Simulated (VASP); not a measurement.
# K: K into a neighbouring K vacancy

Wanted: the minimum-energy path in K for this move: K into a neighbouring K vacancy.

Main program and level: VASP 6.6.1; PBEsol; plane waves and PAW (K_pv).

**1. The host crystal**

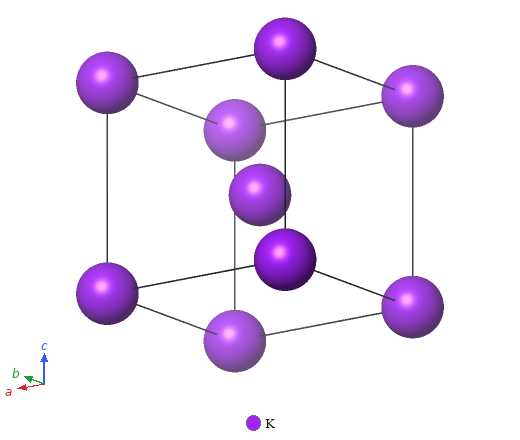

The starting structure, seen from a free direction (potassium purple). This picture shows the conventional cell, with its axes. Some periodic images of atoms are drawn too.

As a file:

```xyz
1
Lattice="-2.6150 2.6150 2.6150 2.6150 -2.6150 2.6150 2.6150 2.6150 -2.6150" Properties=species:S:1:pos:R:3 pbc="T T T"
K     0.0000    0.0000    0.0000
```

**2. Relax the host**

The later steps need the crystal at this functional's own lattice; a raised cutoff keeps the stress reliable while the cell changes.

The input, INCAR:

```
SYSTEM = K
PREC = Accurate
ENCUT = 350
EDIFF = 1E-06
NELM = 120
ISMEAR = 1
SIGMA = 0.15
LREAL = .FALSE.
ALGO = Normal
GGA = PS
NBANDS = 9
LORBIT = 11
LWAVE = .FALSE.
LCHARG = .FALSE.
KPAR = 6
IBRION = 2
NSW = 40
ISIF = 3
EDIFFG = -0.02
POTIM = 0.4
```

The input, POSCAR:

```
K
1.0
   -2.6150000000      2.6150000000      2.6150000000
    2.6150000000     -2.6150000000      2.6150000000
    2.6150000000      2.6150000000     -2.6150000000
K
1
Direct
    0.0000000000      0.0000000000      0.0000000000
```

The input, KPOINTS:

```
Automatic mesh
0
Gamma
9 9 9
0 0 0
```

Potentials, in the order of the species: K_pv (PBE family, release 64).

Started as:

```sh
mpirun -np 6 vasp_std
```

Log:

```text
[banner, memory and clock lines left out]
running    6 mpi-ranks, on    1 nodes
 distrk:  each k-point on    1 cores,    6 groups
 distr:  one band on    1 cores,    1 groups

 POSCAR found type information on POSCAR K
 POSCAR found :  1 types and       1 ions
|                                                                             |
|           W    W    AA    RRRRR   N    N  II  N    N   GGGG   !!!           |
|           W    W   A  A   R    R  NN   N  II  NN   N  G    G  !!!           |
|           W    W  A    A  R    R  N N  N  II  N N  N  G       !!!           |
|           W WW W  AAAAAA  RRRRR   N  N N  II  N  N N  G  GGG   !            |
|           WW  WW  A    A  R   R   N   NN  II  N   NN  G    G                |
|           W    W  A    A  R    R  N    N  II  N    N   GGGG   !!!           |
|                                                                             |
|     For optimal performance we recommend to set                             |
|       NCORE = 2 up to number-of-cores-per-socket                            |
|     NCORE specifies how many cores store one orbital (NPAR=cpu/NCORE).      |
|     This setting can greatly improve the performance of VASP for DFT.       |
|     The default, NCORE=1 might be grossly inefficient on modern             |
|     multi-core architectures or massively parallel machines. Do your        |
|     Unfortunately you need to use the default for GW and RPA                |
|     calculations (for HF NCORE is supported but not extensively tested      |
|     yet).                                                                   |
|                                                                             |

|                                                                             |
|               ----> ADVICE to this user running VASP <----                  |
|                                                                             |
|     You enforced a specific xc type in the INCAR file but a different       |
|     [... a line on the potential file left out ...]
|     I HOPE YOU KNOW WHAT YOU ARE DOING!                                     |
|                                                                             |

 LDA part: xc-table for (Slater+PW92), standard interpolation
 POSCAR, INCAR and KPOINTS ok, starting setup
 FFT: planning ... GRIDC
 FFT: planning ... GRID_SOFT
 FFT: planning ... GRID
 WAVECAR not read
 entering main loop
       N       E                     dE             d eps       ncg     rms          rms(c)
DAV:   1     0.105454232244E+02    0.10545E+02   -0.26863E+03   646   0.402E+02
DAV:   2    -0.102973212483E+01   -0.11575E+02   -0.11514E+02   722   0.770E+01
DAV:   3    -0.111632145826E+01   -0.86589E-01   -0.86581E-01   900   0.714E+00
DAV:   4    -0.111648954057E+01   -0.16808E-03   -0.16808E-03   770   0.254E-01
DAV:   5    -0.111649014812E+01   -0.60754E-06   -0.60751E-06   851   0.144E-02    0.129E+00
DAV:   6    -0.111541767309E+01    0.10725E-02   -0.24463E-03   716   0.339E-01    0.814E-01
DAV:   7    -0.111542941533E+01   -0.11742E-04   -0.47116E-03   713   0.465E-01    0.540E-02
DAV:   8    -0.111541091196E+01    0.18503E-04   -0.20904E-04   701   0.115E-01    0.171E-02
DAV:   9    -0.111541605695E+01   -0.51450E-05   -0.75422E-06   709   0.221E-02    0.238E-03
DAV:  10    -0.111541580740E+01    0.24955E-06   -0.12579E-06   701   0.772E-03
   1 F= -.11154158E+01 E0= -.11154222E+01  d E =-.111542E+01
 curvature:   0.00 expect dE= 0.000E+00 dE for cont linesearch  0.000E+00
 trial: gam= 0.00000 g(F)=  0.844E-63 g(S)=  0.232E-04 ort = 0.000E+00 (trialstep = 0.100E+01)
 search vector abs. value=  0.232E-04
 reached required accuracy - stopping structural energy minimisation
```

Elapsed: 3.8 s, on 6 MPI ranks of Intel Xeon Platinum 8259CL at 2.50GHz (Skylake/Cascade Lake), shared host; peak memory 0.87 GiB; 14 s of CPU time.

Lines that name or quote the potential files are left out of all logs, and their timing lines are given in words.

Parts of OUTCAR (step 2):

```text
ion  position               nearest neighbor table
   1  0.000  0.000  0.000-

  LATTYP: Found a body centered cubic cell.
 ALAT       =     5.2300000000

 Subroutine GETGRP returns: Found 48 space group operations
 (whereof 48 operations were pure point group operations)

The static configuration has the point symmetry O_h .

 Found     35 irreducible k-points:

   k-points           NKPTS =     35   k-points in BZ     NKDIM =     35   number of bands    NBANDS=      9

   dimension x,y,z NGX =    28 NGY =   28 NGZ =   28
   dimension x,y,z NGXF=    56 NGYF=   56 NGZF=   56

   ENCUT  =  350.0 eV  25.72 Ry    5.07 a.u.   6.91  6.91  6.91*2*pi/ulx,y,z

   NELECT =       7.0000    total number of electrons

 k-points in reciprocal lattice and weights: Automatic mesh
   0.00000000  0.00000000  0.00000000       0.001
   0.11111111  0.00000000  0.00000000       0.016
   0.22222222  0.00000000  0.00000000       0.016
   0.33333333  0.00000000  0.00000000       0.016
   0.44444444  0.00000000  0.00000000       0.016
   0.11111111  0.11111111  0.00000000       0.033
   0.22222222  0.11111111  0.00000000       0.066
   0.33333333  0.11111111  0.00000000       0.066
   0.44444444  0.11111111  0.00000000       0.033
[...]
-0.44444444 -0.44444444  0.33333333       0.011
  -0.44444444  0.44444444  0.44444444       0.008

 average (electrostatic) potential at core
       1 -17.1928

 E-fermi :  -1.1986

 k-point     1 :       0.0000    0.0000    0.0000
  band No.  band energies     occupation
      1     -16.6869      2.00000
      2     -16.6869      2.00000
      3     -16.6869      2.00000
      4      -3.4133      2.00000
      5       3.1447      0.00000
      6       3.1447      0.00000
      7       3.1447      0.00000
      8       4.1181      0.00000
      9       4.1181      0.00000

 k-point     2 :       0.1111    0.0000    0.0000
  band No.  band energies     occupation
      1     -16.6960      2.00000
      2     -16.6899      2.00000
      3     -16.6869      2.00000
      4      -3.2560      2.00000
      5       2.8795      0.00000
      6       2.9430      0.00000
      7       3.2756      0.00000
      8       3.8866      0.00000
      9       4.0775      0.00000

 k-point     3 :       0.2222    0.0000    0.0000
  band No.  band energies     occupation
      1     -16.7187      2.00000
      2     -16.6975      2.00000
      3     -16.6869      2.00000
      4      -2.7973      2.00000
      5       2.0073      0.00000
      6       2.5403      0.00000
      7       3.6623      0.00000
      8       3.8976      0.00000
      9       4.0517      0.00000

  Total       -0.0141682     -0.0141682     -0.0141682     -0.0000000      0.0000000     -0.0000000
  in kB       -0.3173592     -0.3173592     -0.3173592     -0.0000000      0.0000000     -0.0000000
  external PRESSURE =      -0.3173592 kB  Pullay stress =       0.0000000 kB

  energy-cutoff  :      350.00
  volume of cell :       71.53
      direct lattice vectors                 reciprocal lattice vectors
    -2.615000000  2.615000000  2.615000000     0.000000000  0.191204589  0.191204589
     2.615000000 -2.615000000  2.615000000     0.191204589  0.000000000  0.191204589
     2.615000000  2.615000000 -2.615000000     0.191204589  0.191204589  0.000000000

 POSITION                                       TOTAL-FORCE (eV/Angst)
 -----------------------------------------------------------------------------------
      0.00000      0.00000      0.00000        -0.000000     -0.000000      0.000000
 -----------------------------------------------------------------------------------
    total drift:                               -0.000000     -0.000000     -0.000000

  FREE ENERGIE OF THE ION-ELECTRON SYSTEM (eV)
  ---------------------------------------------------
  free  energy   TOTEN  =        -1.1154158074 eV

  energy  without entropy=       -1.1154348371  energy(sigma->0) =       -1.11542215

 reached required accuracy - stopping structural energy minimisation

 total charge
# of ion       s       p       d       tot
------------------------------------------
    1        0.151   6.015   0.012   6.177

[... 3 further parts left out ...]
```

CONTCAR:

```
K
   1.00000000000000
    -2.6150000000000002    2.6150000000000002    2.6150000000000002
     2.6150000000000002   -2.6150000000000002    2.6150000000000002
     2.6150000000000002    2.6150000000000002   -2.6150000000000002
  K
     1
Direct
     0.0000000000000000    0.0000000000000000    0.0000000000000000
```

This run has no spin polarisation. Its electron count is odd, so without a moment it is a metal by construction. The k-mesh is coarse for a metal. The PAW data sets were made with PBE, which is usual practice but a small mismatch for other functionals. The run keeps the 48 symmetry operations of its start, so it cannot find a distortion of lower symmetry.

Little changed from the start: no atom moved by 0.005 Å and no cell edge by 0.1 %.

This step gave:

| Property | Result |
| --- | --- |
| electronic cycles | 10 |
| electrons | 7 |
| free energy (TOTEN) | -1.115 eV |
| Fermi energy | -1.199 eV |
| metallic | yes |

The start already met the threshold, so nothing moved.

(Part 1 of 5 ends here.)

[Lines on the potential files, build, host, timing and source positions are cut from VASP's logs without a mark.]

[Logs are printed without paths, hosts, clocks, repeated set-up lines and the standing remarks that a program may print on its own settings, such as how far it seeks lower states.]

[Hosts, paths, dates, database ids (printed as entryN), source tags and the programs' standing remarks are cut or masked in the printed files.]

[Runs that stopped without an error message from VASP are left out.]
